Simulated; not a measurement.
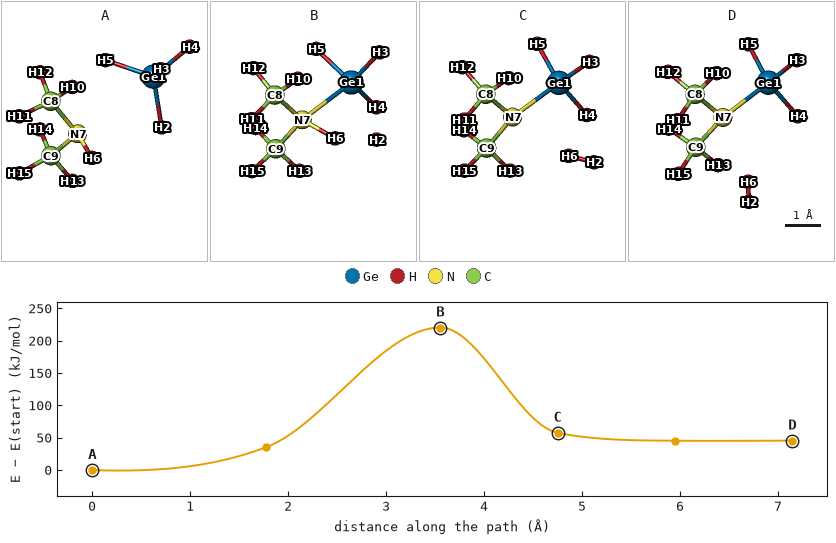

A search for the minimum-energy path of C2H11GeN, made up at the start of GeH4 and C₂H₇N by the nudged elastic band. Images are numbered from 0 (start) to 5 (end). Frames A to D are images 0, 2, 3, 5. The picture is a ball-and-stick view, seen from a free direction.

Theory: RKS BHLYP-D4/def2-SVP. Set-up: 4 movable images; climbing image.

What happens along the path, and what is the barrier?

Answer. The energy climbs by 220.6 kJ/mol to image 2 and then falls by 175.0 kJ/mol, so the end point sits at +45.6 kJ/mol. Breaking: Ge1–H2 (1.53 → 2.18 at the top → 4.48 Å), H6–N7 (1.01 → 1.16 at the top → 2.51 Å). Forming: Ge1–N7 (3.08 → 1.99 at the top → 1.84 Å), H2–H6 (3.26 → 1.20 at the top → 0.75 Å). The band converged in 17 iterations. The largest component of the band force went from 4.4 to 0.031 eV/Å. The climbing image converged on the top of the path. The largest force component is 0.18 eV/Å at the start and 0.18 eV/Å at the end; unless such forces sit on atoms held in place, that end is no minimum, and the barrier measured from it can be far off.

Limits of the set-up: the start holds two separate molecules, 2.7 Å apart at their closest, whose relative position is a soft coordinate.

Cost: 2.4 min on 8 threads of Arm Neoverse V2, on a shared host.
